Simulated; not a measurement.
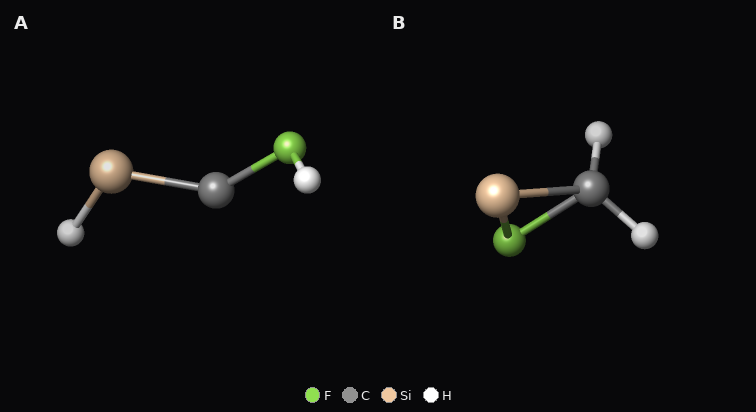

2 stationary structures of one formula. Charge +1, singlet. Geometries: PBE0-D4/def2-TZVP. Electronic energies: RHF-CCSD(T) (frozen core)/def2-TZVPP, without zero-point energy. No frequency run is at hand to confirm each as a minimum.

> Which structure is the most stable?

B is lowest (Cs); A lies 4.776 eV above it (C1).

Give E(B) − E(A) in eV at these levels too: ωB97M-V/def2-TZVPP; PBE0-D4/def2-TZVPP; RHF-CCSD(T) (frozen core)/def2-TZVPP; r2SCAN-D4/def2-TZVPP; PBE0-D4/def2-TZVP; PBE-D4/def2-TZVPP; B3LYP-D4/def2-TZVPP.

```
                               level  E(B) − E(A) (eV)
                  ωB97M-V/def2-TZVPP            −5.364
                  PBE0-D4/def2-TZVPP            −5.123
RHF-CCSD(T) (frozen core)/def2-TZVPP            −4.776
                r2SCAN-D4/def2-TZVPP            −4.904
                   PBE0-D4/def2-TZVP            −5.154
                   PBE-D4/def2-TZVPP            −4.797
                 B3LYP-D4/def2-TZVPP            −5.098
```

Time and hardware: 14 timed runs behind this (inputs of 5 atoms) took 0.75 to 16 s of wall time each (median 1.5 s), on 2 threads of Intel Xeon 6975P-C. The hosts were shared, so the times are rough. The program was a development build.
